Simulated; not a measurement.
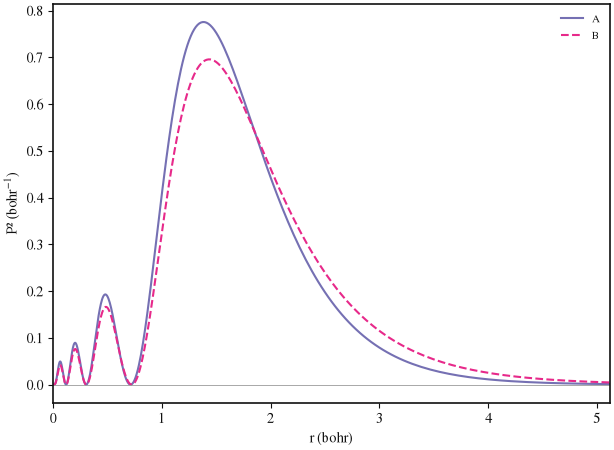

Two charge states of copernicium were computed: Cn in [Rn] 5f14 6d10 7s2; Cn⁺ in [Ar] 3d10 4s1 4p6 4d10 4f14 5s2 5p6 5d10 5f14 6s2 6p6 6d10 7s2. The calculation used the in-house radial solver at this level: Dirac Kohn-Sham, PBE, spin-unpolarised, spherical densities, point nucleus.

The plot shows P² of the 6d5/2 orbital in both runs (large components where relativistic).

Q: Which curve belongs to which run?

Answer: A is Cn⁺ in [Ar] 3d10 4s1 4p6 4d10 4f14 5s2 5p6 5d10 5f14 6s2 6p6 6d10 7s2 (⟨r⟩ = 1.68 bohr, eigenvalue −18.2 eV); B is Cn in [Rn] 5f14 6d10 7s2 (⟨r⟩ = 1.83 bohr, eigenvalue −6.91 eV). Fewer electrons screen less, so the orbital shrinks.

Of two timed runs behind this, the shorter took 0.14 s of wall time and the longer 0.15 s, on one thread (processor not recorded).
